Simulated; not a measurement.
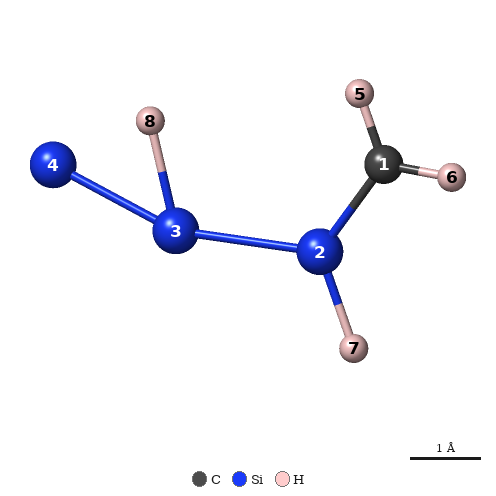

The atoms are numbered. The geometry was computed by an optimisation with PBE0-D4/def2-TZVP. No frequency run is at hand to confirm it as a minimum.

What is the geometry at Si2?

Si2 has 3 neighbours (C1 at 1.71, Si3 at 2.30, H7 at 1.48 Å); the arrangement is trigonal planar.

What is the geometry at C1?

C1 has 3 neighbours (Si2 at 1.71, H5 at 1.08, H6 at 1.08 Å); the arrangement is trigonal planar.

Time and hardware: a run of the PBE0-D4/def2-TZVP calculation behind this (8 atoms in its input) took 49 s on 2 threads of Intel Xeon Platinum 8259CL. The host was shared, and the program was a development build.
